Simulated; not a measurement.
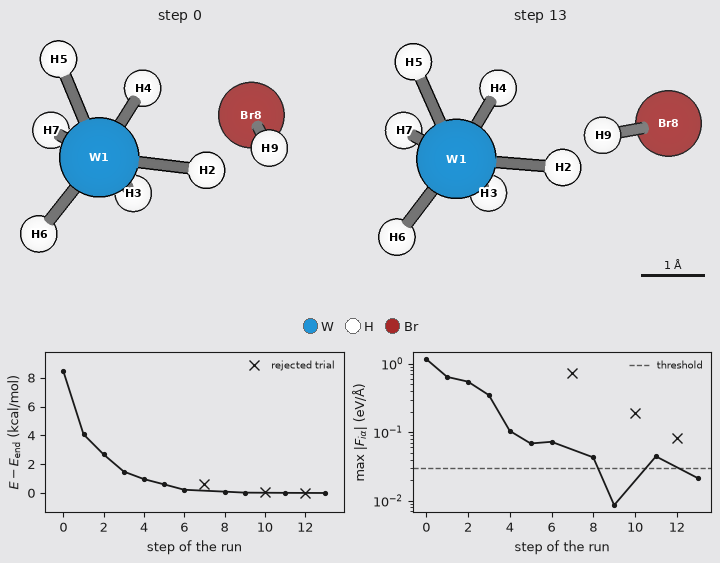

First and last geometry of a relaxation of WH7Br, with the history of the run. The picture is a ball-and-stick view, seen at a tilt.

The run was meant to prepare an end point of a later path (reaction) calculation, from a guessed geometry; whether the relaxed structure still is that end point isn't judged here.

Computed with RKS r2SCAN/def2-SVP.

The input:
```yaml
crystal:
  periodic: [false, false, false]
  atoms:
    - { symbol: W, position_ang: [-0.538231, -0.536533, 0.309893] }
    - { symbol: H, position_ang: [0.015181, -0.02377, 1.853706] }
    - { symbol: H, position_ang: [1.060974, -0.181001, 0.247429] }
    - { symbol: H, position_ang: [-0.157344, 1.054032, 0.23015] }
    - { symbol: H, position_ang: [-1.625794, 0.439228, -0.545894] }
    - { symbol: H, position_ang: [0.391403, -1.63554, -0.579414] }
    - { symbol: H, position_ang: [0.108353, 0.07776, -1.07308] }
    - { symbol: Br, position_ang: [2.02286, 2.188637, 0.982882] }
    - { symbol: H, position_ang: [1.305098, 1.307387, 1.958326] }
basis:
  gaussian: { orbitals: def2-SVP }
hamiltonian:
  xc: r2scan
relax:
  f_tol: 0.03
  max_steps: 50
output:
  orbitals: {}
```

Launched with:
```bash
dft run input.yaml --threads 2 --pin off --max-ram 3072MiB --backend cpu --events-out ev --progress --plain --runs-dir out
```

Question: Did the run converge, and what did it change?

Answer: It converged. The energy falls by 8.46 kcal/mol in 10 accepted moves (13 points after the start). Largest force component: 1.2 eV/Å at the start, 0.021 eV/Å at the end. The line search rejected the trial steps at points 7, 10, 12 of the run, counted from 0. The forces were under the threshold at step 9 (counted from 0), but the run went on from there. Br8 moves most after the best rigid fit: 0.92 Å. By element the largest moves are Br 0.92 Å, H 0.65 Å, W 0.09 Å. Near-neighbour distances that change, for instance: Br8–H9 1.498 → 1.435 Å, W1–H2 1.718 → 1.697 Å, W1–H3 1.639 → 1.650 Å. Bond angles that change, for instance: H2–W1–H4 71.3° → 68.0°. The run took 32 s on 2 threads of Intel(R) Xeon(R) Platinum 8488C (Sapphire Rapids), with other jobs on the host, peak memory 0.18 GiB.
